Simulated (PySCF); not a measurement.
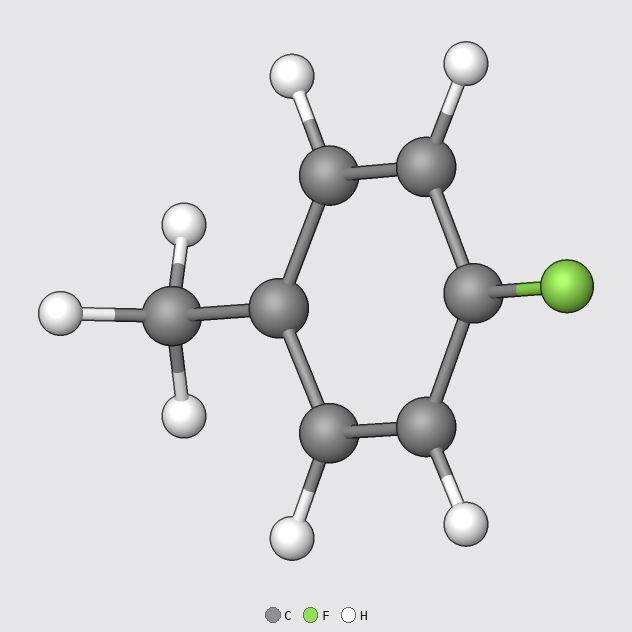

Figure made from data computed with PySCF.

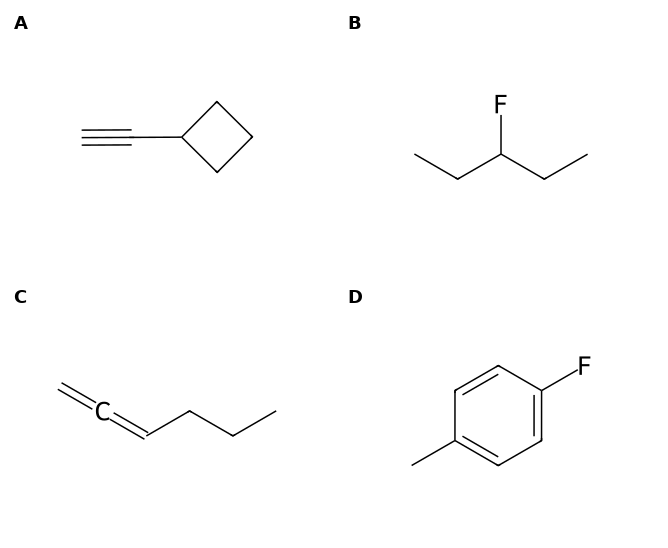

> The first picture shows one of the molecules drawn in the second. Which?

D, `Cc1ccc(F)cc1`.

Cost: 4 timed runs behind this (inputs of 14 to 17 atoms) took 17 to 46 s of wall time each, on one thread (processor not recorded).
